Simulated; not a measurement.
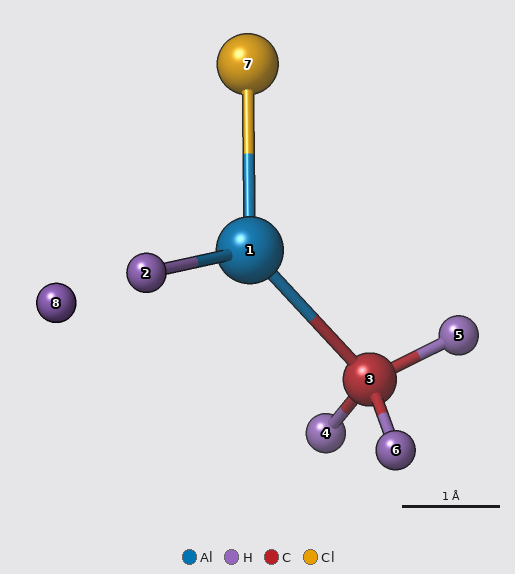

*The starting structure (ball-and-stick view, seen at a tilt; atoms are numbered from 1 in the order of the input). Sticks mark near contacts.*

## CH₅AlCl: molecular dynamics (part 1 of 4)

System: CH₅AlCl, multiplicity 2.
Method: UKS PBE0-D4/6-31G*.

It belongs to a series of runs on one base structure; here: dynamics from the highest image of the converged band. Figures and captions count atoms from 1; the log counts them from 0 in places.

Input:
```yaml
crystal:
  periodic: [false, false, false]
  atoms:
    - { symbol: Al, position_ang: [0.030611, 0.00152, -0.010408] }
    - { symbol: H, position_ang: [-0.085906, -0.002709, 1.619032] }
    - { symbol: C, position_ang: [1.695771, 0.011111, -1.022571] }
    - { symbol: H, position_ang: [2.016316, -1.015737, -1.241812] }
    - { symbol: H, position_ang: [1.585103, 0.527469, -1.982222] }
    - { symbol: H, position_ang: [2.505729, 0.489435, -0.460065] }
    - { symbol: Cl, position_ang: [-1.807411, -0.02783, -1.0578] }
    - { symbol: H, position_ang: [-0.084712, 0.016643, 3.125046] }
magnetization:
  spin_polarized: true
  initial_magnetization: 1
basis:
  gaussian: { orbitals: "6-31G*" }
hamiltonian:
  xc: pbe0
  dispersion: d4
md:
  timestep: 0.5
  n_steps: 200
  ensemble: nve
  temperature: 300.0
  initial_velocities: maxwell_boltzmann
  seed: 6362
```

Launch command:
```bash
dft run input.yaml --threads 1 --pin off --max-ram 2048MiB --backend cpu --events-out ev --progress --plain --runs-dir out
```

What the program printed:
```
Engine: dft, aarch64-unknown-linux-gnu
Functional definition: PBE0
  parameter a = 0.25
  parameter kappa = 0.804
  parameter beta = 0.06672455060314922
  exchange = (1 - a)*pbe_x(kappa = kappa, mu = beta*pi^2/3) + a*exact_x
  correlation = pbe_c(beta = beta)
695 factors; integrals over basis functions are off by at most 6.0e-4 eV
mean field evaluation 1: about -20223.3423 eV, gradient 3.0e1 eV
mean field evaluation 2: about -20221.6548 eV, gradient 3.3e1 eV
mean field evaluation 4: about -20227.6799 eV, gradient 1.1e0 eV
mean field evaluation 8: about -20227.6961 eV, gradient 2.5e-2 eV
mean field evaluation 16: about -20227.6961 eV, gradient 4.0e-5 eV
mean field -20227.69610501 eV, -743.3541210343 hartree, gradient 4.0e-5 eV, S^2 0.754570; 0 other end points of the search recorded, 0 dependent functions left out
the calculation of the forces begins
reference -20227.69613384 eV, -743.3541220938 hartree; 21, 20 occupied and 42, 43 virtual orbitals, 695 factors
md step     0: t =     0.00 fs  T =   300.0 K  F+E_penalty+E_count = -20227.80472293 eV  E_kin = 0.232668 eV  conserved = -20227.57205494 eV  (26 SCF iters)
these checks for a lower state are left out or cut short: starts, cluster_reference, orbital_swaps, neighbouring_geometries, increment
695 factors; integrals over basis functions are off by at most 6.0e-4 eV
mean field -20227.69349532 eV, -743.3540251298 hartree, gradient 9.8e-6 eV, S^2 0.754528; 0 other end points of the search recorded, 0 dependent functions left out
the calculation of the forces begins
reference -20227.69352414 eV, -743.3540261891 hartree; 21, 20 occupied and 42, 43 virtual orbitals, 695 factors
md step     1: t =     0.50 fs  T =   296.7 K  F+E_penalty+E_count = -20227.80213307 eV  E_kin = 0.230134 eV  conserved = -20227.57199952 eV  (26 SCF iters)
[... from here on the SCF iterations and repeated set-up lines of each step are left out, up to the last step ...]
md step     2: t =     1.00 fs  T =   288.0 K  F+E_penalty+E_count = -20227.79525099 eV  E_kin = 0.223363 eV  conserved = -20227.57188787 eV  (26 SCF iters)
md step     3: t =     1.50 fs  T =   275.9 K  F+E_penalty+E_count = -20227.78575878 eV  E_kin = 0.214000 eV  conserved = -20227.57175897 eV  (25 SCF iters)
md step     4: t =     2.00 fs  T =   263.0 K  F+E_penalty+E_count = -20227.77562800 eV  E_kin = 0.203972 eV  conserved = -20227.57165560 eV  (25 SCF iters)
md step     5: t =     2.50 fs  T =   251.2 K  F+E_penalty+E_count = -20227.76645934 eV  E_kin = 0.194851 eV  conserved = -20227.57160831 eV  (25 SCF iters)
md step     6: t =     3.00 fs  T =   241.6 K  F+E_penalty+E_count = -20227.75900794 eV  E_kin = 0.187384 eV  conserved = -20227.57162441 eV  (24 SCF iters)
md step     7: t =     3.50 fs  T =   233.9 K  F+E_penalty+E_count = -20227.75306121 eV  E_kin = 0.181374 eV  conserved = -20227.57168749 eV  (25 SCF iters)
md step     8: t =     4.00 fs  T =   226.8 K  F+E_penalty+E_count = -20227.74768043 eV  E_kin = 0.175914 eV  conserved = -20227.57176692 eV  (25 SCF iters)
md step     9: t =     4.50 fs  T =   219.0 K  F+E_penalty+E_count = -20227.74166965 eV  E_kin = 0.169840 eV  conserved = -20227.57183015 eV  (26 SCF iters)
md step    10: t =     5.00 fs  T =   209.2 K  F+E_penalty+E_count = -20227.73408065 eV  E_kin = 0.162227 eV  conserved = -20227.57185326 eV  (26 SCF iters)
md step    11: t =     5.50 fs  T =   197.0 K  F+E_penalty+E_count = -20227.72459225 eV  E_kin = 0.152767 eV  conserved = -20227.57182537 eV  (26 SCF iters)
md step    12: t =     6.00 fs  T =   183.0 K  F+E_penalty+E_count = -20227.71368092 eV  E_kin = 0.141930 eV  conserved = -20227.57175083 eV  (26 SCF iters)
md step    13: t =     6.50 fs  T =   168.8 K  F+E_penalty+E_count = -20227.70255168 eV  E_kin = 0.130904 eV  conserved = -20227.57164813 eV  (25 SCF iters)
md step    14: t =     7.00 fs  T =   156.4 K  F+E_penalty+E_count = -20227.69283941 eV  E_kin = 0.121292 eV  conserved = -20227.57154743 eV  (26 SCF iters)
md step    15: t =     7.50 fs  T =   147.8 K  F+E_penalty+E_count = -20227.68612928 eV  E_kin = 0.114646 eV  conserved = -20227.57148334 eV  (25 SCF iters)
md step    16: t =     8.00 fs  T =   144.3 K  F+E_penalty+E_count = -20227.68341581 eV  E_kin = 0.111932 eV  conserved = -20227.57148336 eV  (25 SCF iters)
md step    17: t =     8.50 fs  T =   145.9 K  F+E_penalty+E_count = -20227.68468522 eV  E_kin = 0.113130 eV  conserved = -20227.57155506 eV  (26 SCF iters)
md step    18: t =     9.00 fs  T =   151.0 K  F+E_penalty+E_count = -20227.68881057 eV  E_kin = 0.117131 eV  conserved = -20227.57167917 eV  (26 SCF iters)
md step    19: t =     9.50 fs  T =   157.4 K  F+E_penalty+E_count = -20227.69385193 eV  E_kin = 0.122036 eV  conserved = -20227.57181627 eV  (25 SCF iters)
md step    20: t =    10.00 fs  T =   162.2 K  F+E_penalty+E_count = -20227.69767732 eV  E_kin = 0.125758 eV  conserved = -20227.57191970 eV  (28 SCF iters)
md step    21: t =    10.50 fs  T =   163.4 K  F+E_penalty+E_count = -20227.69868488 eV  E_kin = 0.126731 eV  conserved = -20227.57195433 eV  (26 SCF iters)
md step    22: t =    11.00 fs  T =   160.4 K  F+E_penalty+E_count = -20227.69634715 eV  E_kin = 0.124437 eV  conserved = -20227.57190990 eV  (25 SCF iters)
md step    23: t =    11.50 fs  T =   154.2 K  F+E_penalty+E_count = -20227.69136594 eV  E_kin = 0.119560 eV  conserved = -20227.57180544 eV  (26 SCF iters)
md step    24: t =    12.00 fs  T =   146.6 K  F+E_penalty+E_count = -20227.68536934 eV  E_kin = 0.113686 eV  conserved = -20227.57168373 eV  (26 SCF iters)
md step    25: t =    12.50 fs  T =   140.1 K  F+E_penalty+E_count = -20227.68025604 eV  E_kin = 0.108664 eV  conserved = -20227.57159235 eV  (26 SCF iters)
md step    26: t =    13.00 fs  T =   136.5 K  F+E_penalty+E_count = -20227.67745554 eV  E_kin = 0.105891 eV  conserved = -20227.57156459 eV  (26 SCF iters)
md step    27: t =    13.50 fs  T =   136.4 K  F+E_penalty+E_count = -20227.67740891 eV  E_kin = 0.105803 eV  conserved = -20227.57160618 eV  (25 SCF iters)
md step    28: t =    14.00 fs  T =   139.0 K  F+E_penalty+E_count = -20227.67947499 eV  E_kin = 0.107779 eV  conserved = -20227.57169552 eV  (25 SCF iters)
md step    29: t =    14.50 fs  T =   142.4 K  F+E_penalty+E_count = -20227.68225798 eV  E_kin = 0.110462 eV  conserved = -20227.57179644 eV  (26 SCF iters)
md step    30: t =    15.00 fs  T =   144.8 K  F+E_penalty+E_count = -20227.68416867 eV  E_kin = 0.112295 eV  conserved = -20227.57187380 eV  (26 SCF iters)
md step    31: t =    15.50 fs  T =   144.5 K  F+E_penalty+E_count = -20227.68398074 eV  E_kin = 0.112077 eV  conserved = -20227.57190400 eV  (26 SCF iters)
md step    32: t =    16.00 fs  T =   141.0 K  F+E_penalty+E_count = -20227.68121351 eV  E_kin = 0.109335 eV  conserved = -20227.57187804 eV  (26 SCF iters)
md step    33: t =    16.50 fs  T =   134.7 K  F+E_penalty+E_count = -20227.67628103 eV  E_kin = 0.104480 eV  conserved = -20227.57180113 eV  (25 SCF iters, 3 dispersion substeps)
md step    34: t =    17.00 fs  T =   127.3 K  F+E_penalty+E_count = -20227.67040923 eV  E_kin = 0.098718 eV  conserved = -20227.57169143 eV  (24 SCF iters, 3 dispersion substeps)
md step    35: t =    17.50 fs  T =   120.9 K  F+E_penalty+E_count = -20227.66533997 eV  E_kin = 0.093762 eV  conserved = -20227.57157835 eV  (24 SCF iters, 3 dispersion substeps)
md step    36: t =    18.00 fs  T =   117.8 K  F+E_penalty+E_count = -20227.66285620 eV  E_kin = 0.091359 eV  conserved = -20227.57149756 eV  (25 SCF iters, 3 dispersion substeps)
md step    37: t =    18.50 fs  T =   119.6 K  F+E_penalty+E_count = -20227.66421922 eV  E_kin = 0.092739 eV  conserved = -20227.57147995 eV  (25 SCF iters, 3 dispersion substeps)
md step    38: t =    19.00 fs  T =   126.6 K  F+E_penalty+E_count = -20227.66969352 eV  E_kin = 0.098156 eV  conserved = -20227.57153749 eV  (25 SCF iters, 3 dispersion substeps)
md step    39: t =    19.50 fs  T =   137.6 K  F+E_penalty+E_count = -20227.67837160 eV  E_kin = 0.106717 eV  conserved = -20227.57165420 eV  (25 SCF iters, 3 dispersion substeps)
md step    40: t =    20.00 fs  T =   150.4 K  F+E_penalty+E_count = -20227.68843169 eV  E_kin = 0.116643 eV  conserved = -20227.57178911 eV  (25 SCF iters, 3 dispersion substeps)
md step    41: t =    20.50 fs  T =   162.3 K  F+E_penalty+E_count = -20227.69777759 eV  E_kin = 0.125886 eV  conserved = -20227.57189177 eV  (25 SCF iters, 3 dispersion substeps)
md step    42: t =    21.00 fs  T =   171.4 K  F+E_penalty+E_count = -20227.70481935 eV  E_kin = 0.132896 eV  conserved = -20227.57192372 eV  (26 SCF iters, 3 dispersion substeps)
md step    43: t =    21.50 fs  T =   176.9 K  F+E_penalty+E_count = -20227.70906689 eV  E_kin = 0.137192 eV  conserved = -20227.57187521 eV  (28 SCF iters, 3 dispersion substeps)
md step    44: t =    22.00 fs  T =   179.9 K  F+E_penalty+E_count = -20227.71127581 eV  E_kin = 0.139505 eV  conserved = -20227.57177075 eV  (26 SCF iters, 3 dispersion substeps)
md step    45: t =    22.50 fs  T =   182.3 K  F+E_penalty+E_count = -20227.71306922 eV  E_kin = 0.141411 eV  conserved = -20227.57165829 eV  (26 SCF iters, 3 dispersion substeps)
md step    46: t =    23.00 fs  T =   186.5 K  F+E_penalty+E_count = -20227.71619742 eV  E_kin = 0.144610 eV  conserved = -20227.57158785 eV  (24 SCF iters, 3 dispersion substeps)
md step    47: t =    23.50 fs  T =   193.6 K  F+E_penalty+E_count = -20227.72176720 eV  E_kin = 0.150179 eV  conserved = -20227.57158850 eV  (25 SCF iters, 3 dispersion substeps)
md step    48: t =    24.00 fs  T =   203.9 K  F+E_penalty+E_count = -20227.72978682 eV  E_kin = 0.158130 eV  conserved = -20227.57165715 eV  (26 SCF iters, 3 dispersion substeps)
md step    49: t =    24.50 fs  T =   215.9 K  F+E_penalty+E_count = -20227.73919901 eV  E_kin = 0.167434 eV  conserved = -20227.57176454 eV  (26 SCF iters, 3 dispersion substeps)
md step    50: t =    25.00 fs  T =   227.5 K  F+E_penalty+E_count = -20227.74832038 eV  E_kin = 0.176448 eV  conserved = -20227.57187224 eV  (26 SCF iters, 3 dispersion substeps)
md step    51: t =    25.50 fs  T =   236.6 K  F+E_penalty+E_count = -20227.75543676 eV  E_kin = 0.183488 eV  conserved = -20227.57194839 eV  (25 SCF iters, 3 dispersion substeps)
md step    52: t =    26.00 fs  T =   241.5 K  F+E_penalty+E_count = -20227.75930755 eV  E_kin = 0.187331 eV  conserved = -20227.57197623 eV  (25 SCF iters, 3 dispersion substeps)
md step    53: t =    26.50 fs  T =   241.8 K  F+E_penalty+E_count = -20227.75944713 eV  E_kin = 0.187494 eV  conserved = -20227.57195303 eV  (25 SCF iters, 3 dispersion substeps)
md step    54: t =    27.00 fs  T =   237.6 K  F+E_penalty+E_count = -20227.75617920 eV  E_kin = 0.184292 eV  conserved = -20227.57188755 eV  (25 SCF iters, 3 dispersion substeps)
md step    55: t =    27.50 fs  T =   230.4 K  F+E_penalty+E_count = -20227.75050667 eV  E_kin = 0.178711 eV  conserved = -20227.57179605 eV  (25 SCF iters, 3 dispersion substeps)
md step    56: t =    28.00 fs  T =   222.0 K  F+E_penalty+E_count = -20227.74384575 eV  E_kin = 0.172144 eV  conserved = -20227.57170198 eV  (26 SCF iters, 3 dispersion substeps)
md step    57: t =    28.50 fs  T =   214.1 K  F+E_penalty+E_count = -20227.73765384 eV  E_kin = 0.166022 eV  conserved = -20227.57163137 eV  (26 SCF iters, 3 dispersion substeps)
md step    58: t =    29.00 fs  T =   208.1 K  F+E_penalty+E_count = -20227.73301894 eV  E_kin = 0.161413 eV  conserved = -20227.57160611 eV  (26 SCF iters, 3 dispersion substeps)
md step    59: t =    29.50 fs  T =   204.6 K  F+E_penalty+E_count = -20227.73032317 eV  E_kin = 0.158689 eV  conserved = -20227.57163439 eV  (26 SCF iters, 3 dispersion substeps)
md step    60: t =    30.00 fs  T =   203.0 K  F+E_penalty+E_count = -20227.72912303 eV  E_kin = 0.157418 eV  conserved = -20227.57170456 eV  (26 SCF iters, 3 dispersion substeps)
md step    61: t =    30.50 fs  T =   201.9 K  F+E_penalty+E_count = -20227.72833668 eV  E_kin = 0.156550 eV  conserved = -20227.57178681 eV  (26 SCF iters, 3 dispersion substeps)
md step    62: t =    31.00 fs  T =   199.7 K  F+E_penalty+E_count = -20227.72670742 eV  E_kin = 0.154864 eV  conserved = -20227.57184386 eV  (26 SCF iters, 3 dispersion substeps)
md step    63: t =    31.50 fs  T =   195.4 K  F+E_penalty+E_count = -20227.72337819 eV  E_kin = 0.151532 eV  conserved = -20227.57184613 eV  (25 SCF iters, 3 dispersion substeps)
md step    64: t =    32.00 fs  T =   189.0 K  F+E_penalty+E_count = -20227.71834240 eV  E_kin = 0.146557 eV  conserved = -20227.57178535 eV  (25 SCF iters, 3 dispersion substeps)
md step    65: t =    32.50 fs  T =   181.7 K  F+E_penalty+E_count = -20227.71256592 eV  E_kin = 0.140886 eV  conserved = -20227.57167986 eV  (27 SCF iters)
md step    66: t =    33.00 fs  T =   175.5 K  F+E_penalty+E_count = -20227.70770037 eV  E_kin = 0.136132 eV  conserved = -20227.57156837 eV  (25 SCF iters)
md step    67: t =    33.50 fs  T =   172.8 K  F+E_penalty+E_count = -20227.70548343 eV  E_kin = 0.133989 eV  conserved = -20227.57149435 eV  (25 SCF iters)
md step    68: t =    34.00 fs  T =   174.8 K  F+E_penalty+E_count = -20227.70707136 eV  E_kin = 0.135585 eV  conserved = -20227.57148666 eV  (24 SCF iters)
md step    69: t =    34.50 fs  T =   181.9 K  F+E_penalty+E_count = -20227.71259402 eV  E_kin = 0.141047 eV  conserved = -20227.57154724 eV  (25 SCF iters)
md step    70: t =    35.00 fs  T =   192.7 K  F+E_penalty+E_count = -20227.72111626 eV  E_kin = 0.149463 eV  conserved = -20227.57165318 eV  (25 SCF iters)
md step    71: t =    35.50 fs  T =   205.3 K  F+E_penalty+E_count = -20227.73098511 eV  E_kin = 0.159216 eV  conserved = -20227.57176906 eV  (25 SCF iters)
md step    72: t =    36.00 fs  T =   217.3 K  F+E_penalty+E_count = -20227.74037684 eV  E_kin = 0.168515 eV  conserved = -20227.57186184 eV  (25 SCF iters)
md step    73: t =    36.50 fs  T =   226.8 K  F+E_penalty+E_count = -20227.74781657 eV  E_kin = 0.175906 eV  conserved = -20227.57191058 eV  (25 SCF iters)
md step    74: t =    37.00 fs  T =   232.9 K  F+E_penalty+E_count = -20227.75251862 eV  E_kin = 0.180610 eV  conserved = -20227.57190818 eV  (25 SCF iters)
md step    75: t =    37.50 fs  T =   235.5 K  F+E_penalty+E_count = -20227.75450594 eV  E_kin = 0.182646 eV  conserved = -20227.57186015 eV  (25 SCF iters)
md step    76: t =    38.00 fs  T =   235.6 K  F+E_penalty+E_count = -20227.75452853 eV  E_kin = 0.182747 eV  conserved = -20227.57178149 eV  (25 SCF iters)
md step    77: t =    38.50 fs  T =   234.8 K  F+E_penalty+E_count = -20227.75382045 eV  E_kin = 0.182125 eV  conserved = -20227.57169510 eV  (25 SCF iters)
md step    78: t =    39.00 fs  T =   234.8 K  F+E_penalty+E_count = -20227.75373163 eV  E_kin = 0.182104 eV  conserved = -20227.57162810 eV  (25 SCF iters)
md step    79: t =    39.50 fs  T =   236.9 K  F+E_penalty+E_count = -20227.75529906 eV  E_kin = 0.183694 eV  conserved = -20227.57160472 eV  (25 SCF iters)
md step    80: t =    40.00 fs  T =   241.4 K  F+E_penalty+E_count = -20227.75887001 eV  E_kin = 0.187232 eV  conserved = -20227.57163763 eV  (25 SCF iters)
md step    81: t =    40.50 fs  T =   247.8 K  F+E_penalty+E_count = -20227.76391790 eV  E_kin = 0.192198 eV  conserved = -20227.57171977 eV  (25 SCF iters)
md step    82: t =    41.00 fs  T =   254.4 K  F+E_penalty+E_count = -20227.76916091 eV  E_kin = 0.197336 eV  conserved = -20227.57182441 eV  (25 SCF iters)
md step    83: t =    41.50 fs  T =   259.3 K  F+E_penalty+E_count = -20227.77298420 eV  E_kin = 0.201071 eV  conserved = -20227.57191271 eV  (25 SCF iters)
md step    84: t =    42.00 fs  T =   260.6 K  F+E_penalty+E_count = -20227.77404245 eV  E_kin = 0.202094 eV  conserved = -20227.57194804 eV  (25 SCF iters)
md step    85: t =    42.50 fs  T =   257.8 K  F+E_penalty+E_count = -20227.77182742 eV  E_kin = 0.199918 eV  conserved = -20227.57190986 eV  (25 SCF iters)
md step    86: t =    43.00 fs  T =   251.7 K  F+E_penalty+E_count = -20227.76697755 eV  E_kin = 0.195173 eV  conserved = -20227.57180413 eV  (25 SCF iters)
md step    87: t =    43.50 fs  T =   244.4 K  F+E_penalty+E_count = -20227.76117316 eV  E_kin = 0.189509 eV  conserved = -20227.57166464 eV  (28 SCF iters)
md step    88: t =    44.00 fs  T =   238.6 K  F+E_penalty+E_count = -20227.75660420 eV  E_kin = 0.185062 eV  conserved = -20227.57154248 eV  (25 SCF iters)
md step    89: t =    44.50 fs  T =   236.9 K  F+E_penalty+E_count = -20227.75518381 eV  E_kin = 0.183696 eV  conserved = -20227.57148749 eV  (25 SCF iters)
md step    90: t =    45.00 fs  T =   240.2 K  F+E_penalty+E_count = -20227.75781150 eV  E_kin = 0.186296 eV  conserved = -20227.57151551 eV  (25 SCF iters)
md step    91: t =    45.50 fs  T =   248.1 K  F+E_penalty+E_count = -20227.76405368 eV  E_kin = 0.192437 eV  conserved = -20227.57161656 eV  (25 SCF iters)
md step    92: t =    46.00 fs  T =   258.6 K  F+E_penalty+E_count = -20227.77233049 eV  E_kin = 0.200579 eV  conserved = -20227.57175113 eV  (25 SCF iters)
md step    93: t =    46.50 fs  T =   269.1 K  F+E_penalty+E_count = -20227.78053514 eV  E_kin = 0.208665 eV  conserved = -20227.57186980 eV  (25 SCF iters)
md step    94: t =    47.00 fs  T =   277.0 K  F+E_penalty+E_count = -20227.78678646 eV  E_kin = 0.214850 eV  conserved = -20227.57193626 eV  (25 SCF iters)
md step    95: t =    47.50 fs  T =   281.2 K  F+E_penalty+E_count = -20227.79001266 eV  E_kin = 0.218078 eV  conserved = -20227.57193494 eV  (25 SCF iters)
md step    96: t =    48.00 fs  T =   281.5 K  F+E_penalty+E_count = -20227.79021074 eV  E_kin = 0.218339 eV  conserved = -20227.57187215 eV  (25 SCF iters)
md step    97: t =    48.50 fs  T =   279.3 K  F+E_penalty+E_count = -20227.78835502 eV  E_kin = 0.216584 eV  conserved = -20227.57177142 eV  (25 SCF iters)
md step    98: t =    49.00 fs  T =   276.4 K  F+E_penalty+E_count = -20227.78602254 eV  E_kin = 0.214355 eV  conserved = -20227.57166722 eV  (25 SCF iters)
md step    99: t =    49.50 fs  T =   275.0 K  F+E_penalty+E_count = -20227.78484767 eV  E_kin = 0.213252 eV  conserved = -20227.57159531 eV  (25 SCF iters)
md step   100: t =    50.00 fs  T =   276.4 K  F+E_penalty+E_count = -20227.78595608 eV  E_kin = 0.214374 eV  conserved = -20227.57158231 eV  (24 SCF iters)
md step   101: t =    50.50 fs  T =   281.0 K  F+E_penalty+E_count = -20227.78954567 eV  E_kin = 0.217909 eV  conserved = -20227.57163645 eV  (24 SCF iters)
```

Time and hardware: the PBE0-D4/6-31G* dynamics run behind this (8 atoms in its input) took 11 min on one thread of Arm Neoverse V2, with a peak memory of 0.16 GiB. The host was shared, so the time is rough. The program was a development build.
